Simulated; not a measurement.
# H7NOSi: the cost of one run

All numbers below are computed with an electronic-structure code (RKS B3LYP-D4/6-31G*).

## Step 1: Starting point

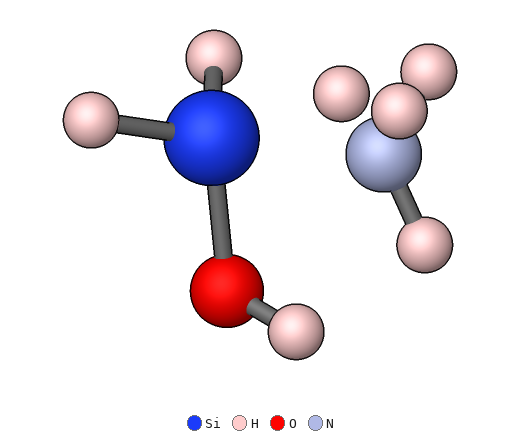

The starting structure, seen from a chosen angle (silicon blue, hydrogen pink, oxygen red, nitrogen light blue).

Coordinates:

```xyz
10

Si    0.0000    0.0000    0.0000
H     0.0000    0.0000    1.8100
H     1.3768    0.0000   -0.4862
H    -0.6877    1.1914   -0.4862
O    -0.7913   -1.3709   -0.5594
H    -1.2459   -1.8365    0.2129
N     1.1065   -1.6802    0.6685
H     0.6674   -2.6449    0.6516
H     2.0989   -1.5558    1.0196
H     0.5459   -0.8290    1.7642
```

## Step 2: A restrained relaxation towards end A

Springs on the bonds that form and break draw the guess towards this end; the thresholds are loose.

input.yaml reads:

```yaml
crystal:
  periodic: [false, false, false]
  atoms:
    - { symbol: Si, position_ang: [0.0, 0.0, 0.0] }
    - { symbol: H, position_ang: [0.0, 0.0, 1.81] }
    - { symbol: H, position_ang: [1.3768, 0.0, -0.4862] }
    - { symbol: H, position_ang: [-0.6877, 1.1914, -0.4862] }
    - { symbol: O, position_ang: [-0.7913, -1.3709, -0.5594] }
    - { symbol: H, position_ang: [-1.2459, -1.8365, 0.2129] }
    - { symbol: "N", position_ang: [1.1065, -1.6802, 0.6685] }
    - { symbol: H, position_ang: [0.6674, -2.6449, 0.6516] }
    - { symbol: H, position_ang: [2.0989, -1.5558, 1.0196] }
    - { symbol: H, position_ang: [0.5459, -0.829, 1.7642] }
basis:
  gaussian: { orbitals: "6-31G*" }
hamiltonian:
  xc: b3lyp
  dispersion: d4
relax:
  f_tol: 0.15
  max_steps: 25
  restrain:
    - { distance: [0, 6], at: 3.02, k: 30.0 }
    - { distance: [9, 1], at: 1.86, k: 30.0 }
    - { distance: [0, 1], at: 1.46, k: 30.0 }
    - { distance: [9, 6], at: 1.06, k: 30.0 }
```

Launch:

```bash
> dft run input.yaml --threads 1 --pin off --max-ram 2048MiB --backend cpu --events-out ev --progress --plain --runs-dir out
```

What time and memory should one allow on 1 thread of AMD EPYC 7B13 (Zen 3), shared host?

About 27 s, with a peak of 0.15 GiB.
